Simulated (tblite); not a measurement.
# CH₅FOSn: polarizability calculation

CH₅FOSn, computed with GFN1-xTB, R-SCC (tblite 0.8.0).

The geometry comes from this level: GFN2-xTB.

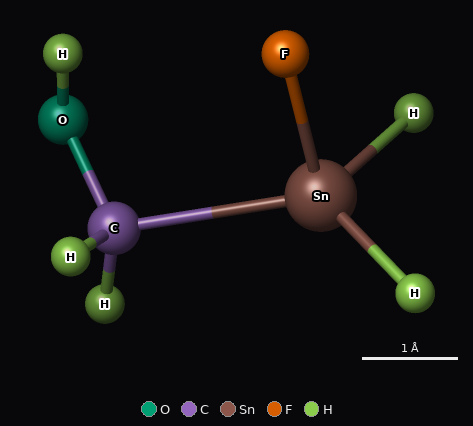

Figure 1. The structure as given in the input (ball-and-stick view, seen at an oblique angle). Sticks mark near contacts. Bond lengths as drawn: C–H 1.09 Å, C–O 1.37 Å, C–Sn 2.25 Å, F–Sn 1.99 Å, H–O 0.97 Å and H–Sn 1.72 to 1.74 Å.

## Summary

```tsv
quantity	value
outcome	converged
total energy	−17.127167 hartree
basis functions	31
largest force	0.638 eV/Å
HOMO	−11.76 eV
LUMO	−7.34 eV
dipole moment	3.62 D
hardware	1 thread of Intel Xeon @ 2.50GHz (Skylake/Cascade Lake), 189 GiB of memory available, shared host
peak memory	0.067 GiB
```

## The input (run.py)
```python
import json
import numpy as np
from tblite.interface import Calculator
from tblite.library import ffi
from tblite.interface import symbols_to_numbers

symbols = list(map(str, np.loadtxt("input.xyz", skiprows=2, usecols=0, dtype=str, ndmin=1)))
numbers = np.array(symbols_to_numbers(symbols))
positions = np.loadtxt("input.xyz", skiprows=2, usecols=(1, 2, 3), ndmin=2) / 0.52917721

def dipole(field):
    calculator = Calculator("GFN1-xTB", numbers, positions, charge=0, uhf=0)
    calculator.set("verbosity", 0)
    calculator.set("accuracy", 0.01)
    calculator.add("electric-field", ffi.new("double[3]", list(field)))
    return calculator.singlepoint()

F = 0.001  # field step, atomic units
res = dipole([0.0, 0.0, 0.0])
alpha = np.array([(dipole(F * v).get('dipole') - dipole(-F * v).get('dipole')) / (2 * F) for v in np.eye(3)])
print(f"E = {res.get('energy'):.8f} Eh")
print("polarizability tensor (bohr^3)")
for row in alpha:
    print("".join(f"{v:12.4f}" for v in row))
w = np.linalg.eigvalsh((alpha + alpha.T) / 2)
print("principal values", np.round(w, 3), " isotropic %.3f" % w.mean())
out = {k: np.asarray(res.get(k)).tolist() for k in ("energy", "gradient", "charges", "dipole", "orbital-energies", "orbital-occupations")}
out.update(symbols=symbols, positions=(positions * 0.529177210903).tolist(), alpha=alpha.tolist())
json.dump(out, open("results.json", "w"))
```

## File input.xyz
```
9
start geometry
O     -0.413650     1.647810    -0.698120
C      0.637860     0.783210    -0.515470
Sn     0.006060    -0.881030     0.863970
F     -1.459380    -1.494300    -0.333920
H     -1.120620     1.193630    -1.173090
H      1.460300     1.337400    -0.072180
H      0.964550     0.290750    -1.434610
H      0.872730    -2.364250     1.114770
H     -0.947840    -0.513220     2.248660
```

Launch command:
```bash
python run.py
```

## What the program printed
```
E = -17.12716679 Eh
polarizability tensor (bohr^3)
     48.8094     -2.2814     -4.6590
     -2.2815     67.8342    -16.2353
     -4.6589    -16.2355     59.9530
principal values [42.848 53.11  80.638]  isotropic 58.866
```

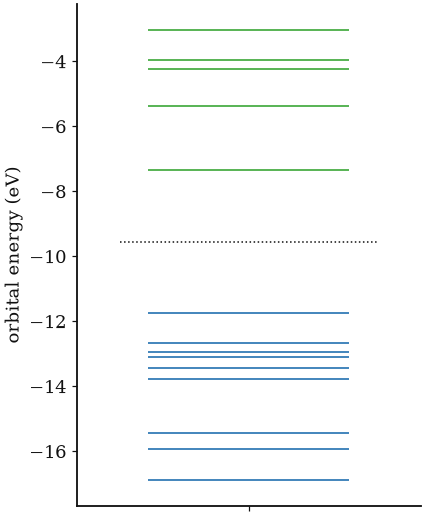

Figure 2. Orbital energies near the frontier; the dotted line parts filled from empty levels, and levels within 0.02 eV of each other stand side by side. Highest filled −11.76 eV, lowest empty −7.34 eV, 4.42 eV apart.

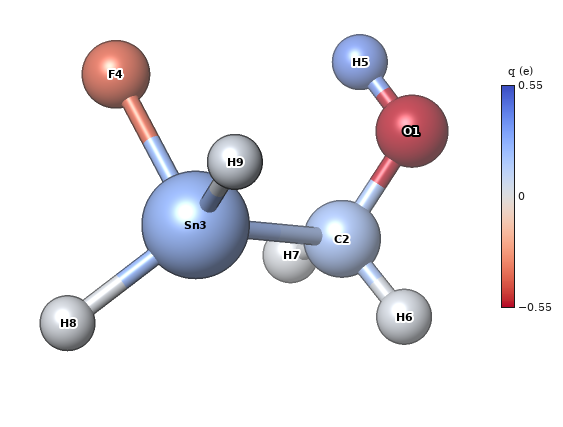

Figure 3. Mulliken charges, as the colour of each atom (ball-and-stick view, seen at a tilt; atoms are numbered from 1 in the order of the input). By element: O −0.53, C +0.20, Sn +0.25, F −0.39 and H +0.02 to +0.36 e.

Run time: the tblite run behind this (9 atoms in its input) took 0.37 s (wall time) on one thread of Intel Xeon at 2.5 GHz (Skylake/Cascade Lake). The machine was shared with other jobs, which can slow a run.
